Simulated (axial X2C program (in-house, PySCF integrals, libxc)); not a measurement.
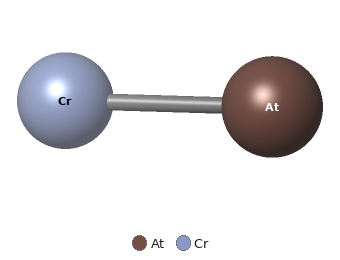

Figure 1. The molecule at the reference distance of 2.654 Å.

Run report: AtCr⁺, relativistic diatomic calculation

System: AtCr⁺.
Method: EOM-EE-CCSD, two-component X2C with atomic mean-field Coulomb and Gaunt terms, At dyall-acv3z, Cr dyall-acv3z (cores contracted) (axial X2C program (in-house, PySCF integrals, libxc)).

The input:
```
{"zs": [85, 24], "q": 1, "bas": ["dyall-acv3z", "dyall-acv3z"], "r0": 2.69, "eom": "ee", "thr": -1.0, "nmax": 88}
```

The line is the task of a batch: nuclear charges, charge, bases, a first guess of the distance and further settings. This report covers the levels named above. The log is that of the reference distance.

The run was one of a batch that the task file lists, launched with:
```bash
python <driver script> task.json out
```

Log:
```
two-component X2C + atomic mean field  HF
basis functions 288  fitting functions 1590  grid points 5802
iter        total energy     max residual
   1     -23925.237872104     2.34e+01
   2     -23927.306804880     4.27e+00
   3     -23927.466823988     1.38e+00
   4     -23927.488780495     2.37e-01
   5     -23927.491006094     1.33e-01
   6     -23927.492177292     6.76e-02
   7     -23927.493070121     2.05e-02
   8     -23927.493835723     5.03e-02
   9     -23927.495006095     7.30e-02
  10     -23927.495629758     3.87e-02
  11     -23927.495984734     7.31e-03
  12     -23927.496107026     1.39e-02
  13     -23927.496166430     8.40e-03
  14     -23927.496188836     2.80e-03
  15     -23927.496199084     2.66e-03
  16     -23927.496206990     3.57e-03
  17     -23927.496215140     2.30e-03
  18     -23927.496221258     1.21e-03
  19     -23927.496224331     1.48e-03
  20     -23927.496225182     7.75e-04
  21     -23927.496225329     2.00e-04
  22     -23927.496225351     9.54e-05
  23     -23927.496225355     5.20e-05
  24     -23927.496225356     1.18e-05
  25     -23927.496225356     6.17e-06
  26     -23927.496225356     3.66e-06
  27     -23927.496225356     7.97e-07
converged
one-electron -33443.25114409  Coulomb 9594.84940458  exact exchange -462.61530503  xc functional 0.00000000  nuclear repulsion 406.75264140  atomic mean-field constant -23.23182222
correlated 12  virtual 362  natural virtual 88  E(MP2) -0.231361880  MP2 remainder -0.055921907
iter   CCSD correlation   residual
   1     -0.189887253   1.53e-01
   2     -0.198054579   1.07e-01
   3     -0.207411288   8.43e-02
   4     -0.213139348   6.91e-02
   5     -0.218452304   6.00e-02
   6     -0.223869883   5.48e-02
   7     -0.231183847   5.03e-02
   8     -0.241199048   4.38e-02
   9     -0.247558467   3.44e-02
  10     -0.251012713   2.74e-02
  11     -0.253337520   2.24e-02
  12     -0.256144575   1.83e-02
  13     -0.255824143   1.51e-02
  14     -0.257388907   1.36e-02
  15     -0.257996612   1.23e-02
  16     -0.258773558   1.11e-02
  17     -0.259281935   9.66e-03
  18     -0.259926586   7.97e-03
  19     -0.260509457   6.94e-03
  20     -0.260809407   6.14e-03
  21     -0.260986214   5.00e-03
  22     -0.261082207   4.40e-03
  23     -0.261232792   4.00e-03
  24     -0.261536707   3.61e-03
  25     -0.261848036   3.15e-03
  26     -0.262125228   2.79e-03
  27     -0.262262668   2.52e-03
  28     -0.262334735   2.31e-03
  29     -0.262336698   2.07e-03
  30     -0.262323476   1.83e-03
  31     -0.262292675   1.58e-03
  32     -0.262277861   1.23e-03
  33     -0.262284205   1.06e-03
  34     -0.262291037   9.46e-04
  35     -0.262297226   8.54e-04
  36     -0.262299480   8.03e-04
  37     -0.262289214   7.66e-04
  38     -0.262278015   7.22e-04
  39     -0.262239716   6.81e-04
  40     -0.262193141   6.04e-04
  41     -0.262150222   5.33e-04
  42     -0.262108960   4.74e-04
  43     -0.262081228   4.23e-04
  44     -0.262058984   3.86e-04
  45     -0.262035214   3.56e-04
  46     -0.262023651   3.30e-04
  47     -0.261998876   3.10e-04
  48     -0.261978392   2.82e-04
  49     -0.261960556   2.56e-04
  50     -0.261945798   2.33e-04
  51     -0.261935601   2.10e-04
  52     -0.261930349   1.85e-04
  53     -0.261927244   1.62e-04
  54     -0.261929677   1.35e-04
  55     -0.261930129   1.12e-04
  56     -0.261931909   9.28e-05
  57     -0.261934315   8.27e-05
  58     -0.261936604   7.50e-05
  59     -0.261938988   6.89e-05
  60     -0.261941451   6.45e-05
  61     -0.261946113   6.09e-05
  62     -0.261952010   5.50e-05
  63     -0.261956886   4.80e-05
  64     -0.261960548   4.21e-05
  65     -0.261963964   3.76e-05
  66     -0.261966811   3.31e-05
  67     -0.261969251   2.91e-05
  68     -0.261971209   2.53e-05
  69     -0.261972972   2.28e-05
  70     -0.261974499   2.03e-05
(T) None  T1 0.1122  D1 0.2236  max T2 0.457
```

Outcome:

- outcome: not converged in a step after the SCF shown
- hardware: 1 thread of Intel Xeon (Granite Rapids), 16 GiB of memory available, shared host
- wall time: 21 s
- peak memory: 0.78 GiB

What went wrong:

The SCF whose log is shown converged, but the driver noted: CCSD of the reference did not converge. The run therefore gave no full result. To bear in mind: CCSD of the reference did not converge.
